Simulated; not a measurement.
# CH5BFNSi: what the fields show

```yaml
atoms:
  - { symbol: B, position_ang: [-2.0070, -0.1022, -0.6432] }
  - { symbol: Si, position_ang: [-0.4337, -0.3283, 0.5863] }
  - { symbol: N, position_ang: [1.1027, -0.4475, -0.2717] }
  - { symbol: C, position_ang: [2.0800, 0.3301, -0.1794] }
  - { symbol: F, position_ang: [3.2002, 0.1483, -0.9069] }
  - { symbol: H, position_ang: [-3.1190, -0.0431, -0.1507] }
  - { symbol: H, position_ang: [-1.9124, -0.0289, -1.8522] }
  - { symbol: H, position_ang: [-0.6078, -1.6154, 1.3539] }
  - { symbol: H, position_ang: [-0.4267, 0.7995, 1.6068] }
  - { symbol: H, position_ang: [2.2068, 1.2361, 0.4598] }
```

Method: UKS PBE-D4/def2-SVP.

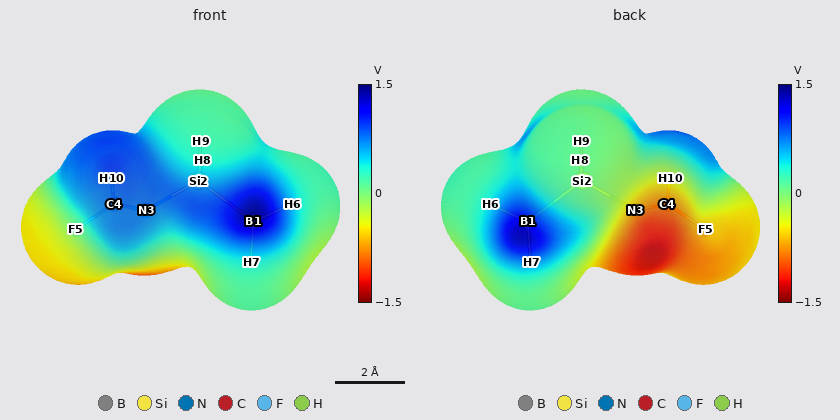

Figure 1. The electrostatic potential painted on the density surface at 0.001 e/bohr³, seen from the front and from behind; the colour scale runs from red (negative) to blue (positive).

**Which sites attract a positive test charge, and which a negative one?**

A positive charge is drawn to the negative regions and a negative charge to the positive ones. The most negative region (about −1.3 V) lies over N3, the most positive (about +1.3 V) over B1. N3 is a likely acceptor of a hydrogen bond.

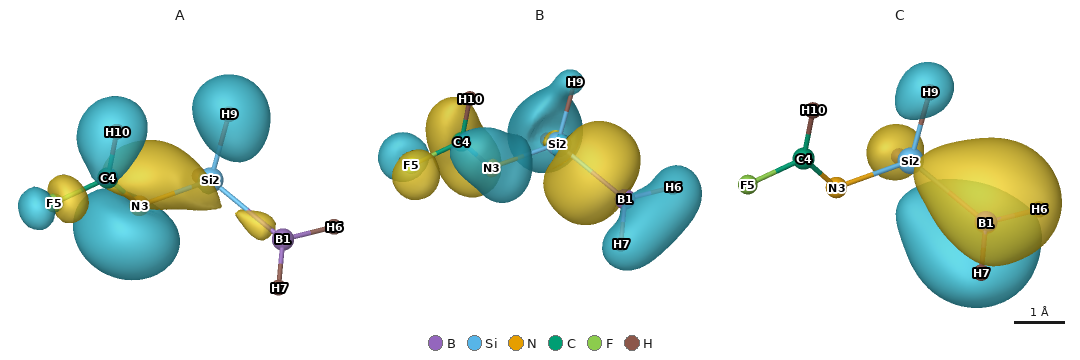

Figure 2. Three frontier orbitals at ±0.1 Å⁻³ᐟ² (yellow and cyan are the two phases), in no order.

**Which picture is the HOMO−1, the HOMO and the LUMO?**

B is the HOMO−1 (−7.03 eV). By Hirshfeld shares it lies mainly on B1 (about 25 %), Si2 (about 25 %), N3 (about 15 %), C4 (about 10 %), H8 (about 10 %) and F5 (about 10 %). A is the HOMO (−6.42 eV). By Hirshfeld shares it lies mainly on N3 (about 60 %), Si2 (about 10 %), C4 (about 10 %) and H9 (about 10 %). C is the LUMO (−3.56 eV). By Hirshfeld shares it lies mainly on B1 (about 65 %), H7 (about 5 %) and H6 (about 5 %).

**What is the HOMO–LUMO gap?**

2.86 eV between the orbital energies.

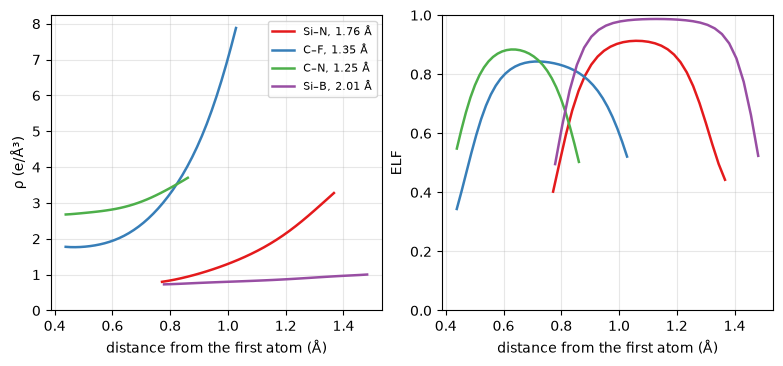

Figure 3. Total electron density and electron localisation function along straight lines between neighbouring atoms. The curves leave out the atomic cores.

**What can be read from the curves?**

Si–N (1.76 Å): ρ is about 0.99 e/Å³ halfway; the ELF peaks at about 0.90 between the atoms, as expected for a polar covalent bond.
C–F (1.35 Å): ρ is about 2.2 e/Å³ halfway, with its minimum of 1.8 e/Å³ about 0.5 Å from C; the ELF peaks at about 0.85 between the atoms, as expected for a polar covalent bond.
C–N (1.25 Å): ρ is about 2.9 e/Å³ halfway; the ELF peaks at about 0.90 between the atoms (a multiple bond).
Si–B (2.01 Å): ρ at the midpoint is about 0.8 e/Å³; the ELF peaks at about 1 between the atoms: a covalent bond.

Time and hardware: the PBE-D4/def2-SVP relaxation behind this (10 atoms in its input) took 36 s of wall time on 2 threads of Intel Xeon Platinum 8488C (Sapphire Rapids), with a peak memory of 0.22 GiB. The command was `dft run input.yaml --threads 2 --pin off --max-ram 3072MiB --backend cpu --events-out ev --progress --plain --runs-dir out`. The host was shared, so the time is rough. The program was a development build.
